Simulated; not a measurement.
# Relaxation around Zr on the Al site in AlN

Zr on the Al site in AlN, a crystal with space group F4̄3m: neutral, in a supercell of 54 atoms whose total spin moment was set to 1 μB. The atoms were relaxed with r²SCAN.

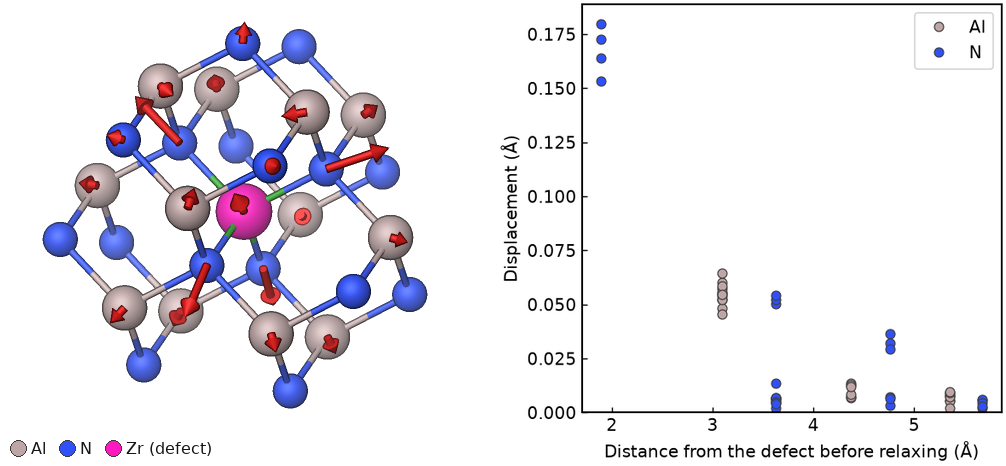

Left: the surroundings of the defect before relaxing, with arrows 8 times as long as the displacements. Right: how far each other atom moves.

The nearest neighbours of the Zr atom are four N. Their distance from it grows from 1.89 to 2.06 Å on average. They don't all do so alike: afterwards they lie between 2.04 and 2.12 Å away. The largest displacement of another atom is 0.18 Å; beyond 4.6 Å, half the shortest distance between a defect and its periodic image, no atom moves by more than 0.04 Å.

Cost of the run (relaxation of atoms, r2SCAN, spin-polarised, ZrAl26N27, 54 atoms, k-mesh 1×1×1, cutoff 500 eV): 2.6 min of wall time on 4 threads of Arm Neoverse V2, shared host.
